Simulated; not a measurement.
# 2H-MoSTe monolayer from above and from the side

2H-MoSTe monolayer; a = 3.327 Å in the plane. This is the relaxed structure, by PBE with D3(BJ) dispersion.

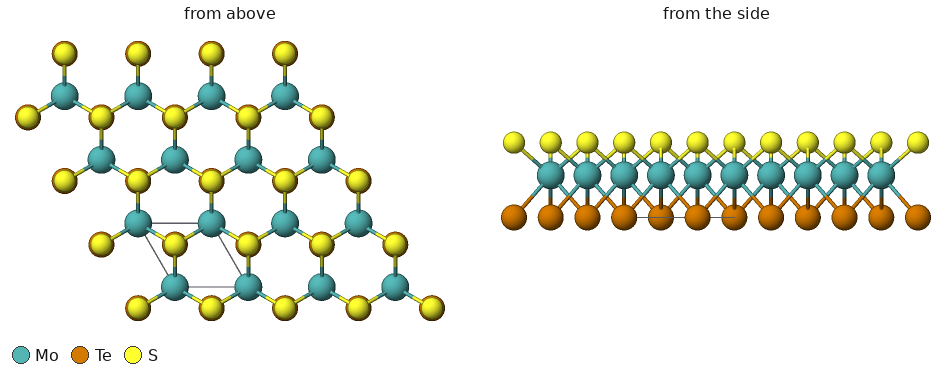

From bottom to top the planes hold Te, Mo, S, and the layer measures 3.39 Å from the lowest to the highest nuclei. Each Mo has three Te and three S neighbours, three at 2.42 Å and three at 2.71 Å, at the corners of a distorted trigonal prism. Seen from above, the lower neighbours of Mo hide right under the upper ones, as in any trigonal prism that stands upright.

The run (cell relaxation, PBE-D3(BJ), TeMoS, 3 atoms, k-mesh 12×12×1, cutoff 420 eV) took 43 s on 4 threads of Arm Neoverse N1, shared host.
